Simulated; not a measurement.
GaHClF: several calculations on one system

**1. Relaxation**

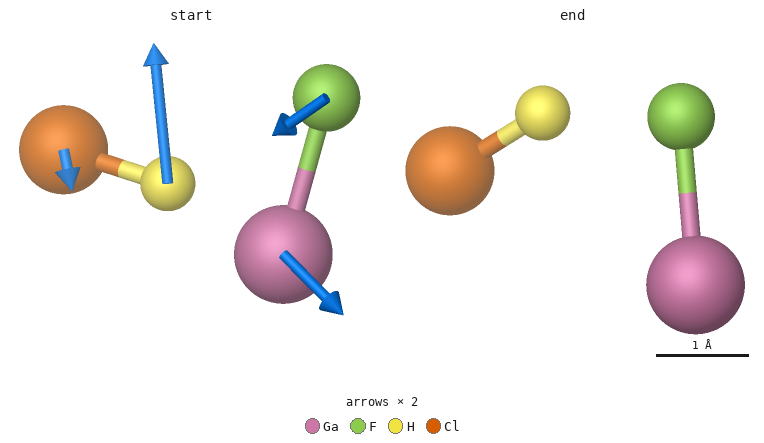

The structure of GaHClF before (left) and after (right) a relaxation, at one scale. The blue arrows give the displacements, magnified 2 times.

Style: ball-and-stick. Shown at a tilt.

The run was meant to prepare an end point of a later path (reaction) calculation, from a guessed geometry; whether the relaxed structure still is that end point isn't judged here.

Level of theory: UKS B3LYP-D4/def2-SVP. Set-up: collinear spin; force threshold 0.03 eV/Å; at most 50 steps.

**Describe what moved and what it gained.**

The atom that moves furthest after the best rigid fit is the H atom (0.77 Å). Largest moves by element: H 0.77 Å, Ga 0.50 Å, F 0.40 Å, Cl 0.24 Å. Near-neighbour distances that change, for instance: Ga–H 1.629 → 2.663 Å, Cl–Ga 2.959 → 3.296 Å, F–Ga 1.789 → 1.839 Å, Cl–H 1.347 → 1.317 Å. The energy falls by 128.8 kJ/mol in 10 accepted moves (11 points after the start). Largest force component: 1.9 eV/Å at the start, 0.013 eV/Å at the end. The line search rejected the trial step at point 7 of the run, counted from 0.

**2. Relaxation**

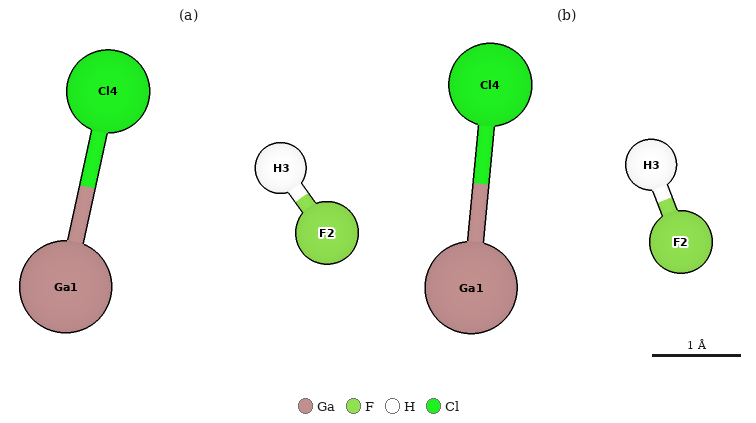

The structure of GaHClF before (left) and after (right) a relaxation, at one scale.

Style: ball-and-stick. Shown face on.

The run was meant to prepare an end point of a later path (reaction) calculation, from a guessed geometry; whether the relaxed structure still is that end point isn't judged here.

Level of theory: UKS B3LYP-D4/def2-SVP. (collinear spin; force threshold 0.03 eV/Å; at most 50 steps)

**What changed between the two?**

Over 4 geometry steps the energy falls by 2.33 kcal/mol. Largest force component: 1.1 eV/Å at the start, 0.02 eV/Å at the end. Ga1 moves most after the best rigid fit: 0.32 Å. Largest moves by element: Ga 0.32 Å, F 0.30 Å, H 0.10 Å, Cl 0.09 Å. Near-neighbour distances that change, for instance: Ga1–F2 3.083 → 2.481 Å, Ga1–Cl4 2.295 → 2.340 Å, F2–H3 0.919 → 0.953 Å. Cost: 12 s on 2 threads of Intel(R) Xeon(R) Platinum 8259CL CPU @ 2.50GHz (Skylake/Cascade Lake) (shared host), peak memory 0.2 GiB.

**3. Path**

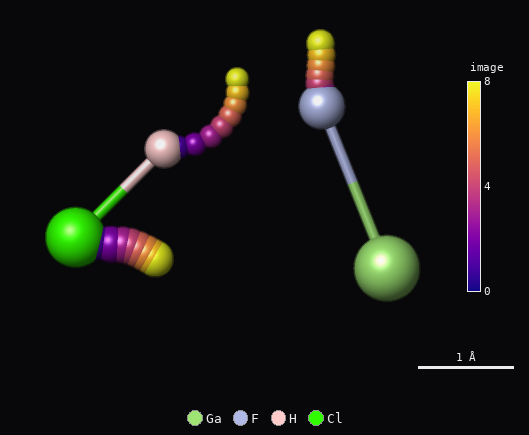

NEB run on GaHClF. Images are numbered from 0 (start) to 8 (end). The start is drawn whole; smaller spheres mark the moving atoms (F, H, Cl) in the later images, joined by lines and coloured by the number of the image. A ball-and-stick model, seen face on.

All numbers below come from UKS B3LYP-D4/def2-SVP.

Input
```yaml
crystal:
  periodic: [false, false, false]
  atoms:
    - { symbol: Ga, position_ang: [-1.036899, -1.284962, -0.663781] }
    - { symbol: F, position_ang: [-0.046167, 0.150102, -1.246841] }
    - { symbol: H, position_ang: [0.51917, 0.648515, 0.302484] }
    - { symbol: Cl, position_ang: [0.563797, 0.486345, 1.608238] }
magnetization:
  spin_polarized: true
basis:
  gaussian: { orbitals: def2-SVP }
hamiltonian:
  xc: b3lyp
  dispersion: d4
neb:
  order_check: false
  images: 7
  f_tol: 0.03
  max_iterations: 60
  final_atoms:
    - { symbol: Ga, position_ang: [-0.94864388, -1.27549808, -0.02011867] }
    - { symbol: F, position_ang: [0.24355746, 0.53671905, -1.22455764] }
    - { symbol: H, position_ang: [0.50984987, 0.74452929, -0.33314075] }
    - { symbol: Cl, position_ang: [0.19513755, -0.00575026, 1.57791706] }
  initial_path:
    images:
      - { positions_ang: [[-1.036899, -1.284962, -0.663781], [-0.046167, 0.150102, -1.246841], [0.51917, 0.648515, 0.302484], [0.563797, 0.486345, 1.608238]] }
      - { positions_ang: [[-0.9950521, -1.24869554, -0.54776876], [0.00654508, 0.22019715, -1.23412391], [0.47663425, 0.60232562, 0.22574977], [0.51177377, 0.42617277, 1.5562429]] }
      - { positions_ang: [[-0.95320519, -1.21242908, -0.43175653], [0.05925715, 0.2902923, -1.22140682], [0.4340985, 0.55613624, 0.14901554], [0.45975055, 0.36600054, 1.50424781]] }
      - { positions_ang: [[-0.91135829, -1.17616262, -0.31574429], [0.11196923, 0.36038745, -1.20868973], [0.39156274, 0.50994687, 0.07228131], [0.40772732, 0.30582831, 1.45225271]] }
      - { positions_ang: [[-0.86951139, -1.13989616, -0.19973205], [0.16468131, 0.4304826, -1.19597264], [0.34902699, 0.46375749, -0.00445292], [0.35570409, 0.24565607, 1.40025761]] }
      - { positions_ang: [[-0.88929451, -1.17379664, -0.15482871], [0.18440035, 0.45704171, -1.20311889], [0.38923271, 0.53395044, -0.08662488], [0.31556246, 0.18280449, 1.44467248]] }
      - { positions_ang: [[-0.90907764, -1.20769712, -0.10992536], [0.20411938, 0.48360082, -1.21026514], [0.42943843, 0.60414339, -0.16879684], [0.27542082, 0.11995291, 1.48908734]] }
      - { positions_ang: [[-0.92886076, -1.2415976, -0.06502202], [0.22383842, 0.51015994, -1.21741139], [0.46964415, 0.67433634, -0.2509688], [0.23527919, 0.05710132, 1.5335022]] }
      - { positions_ang: [[-0.94864388, -1.27549808, -0.02011867], [0.24355746, 0.53671905, -1.22455764], [0.50984987, 0.74452929, -0.33314075], [0.19513755, -0.00575026, 1.57791706]] }
```

Command:
```bash
dft run input.yaml --threads 2 --pin off --max-ram 3072MiB --backend cpu --events-out ev --progress --plain --runs-dir out
```

**What moves, how far, and at what cost in energy?**

Breaking: F–Ga (1.84 → 2.48 Å), Cl–H (1.32 → 2.08 Å). Forming: F–H (1.72 → 0.95 Å), Cl–Ga (3.30 → 2.34 Å). The highest point, image 3, lies 2.4 kcal/mol above the start and 7.2 kcal/mol above the end; the end is at −4.8 kcal/mol relative to the start. The band converged in 7 iterations, with a climbing image at the top.
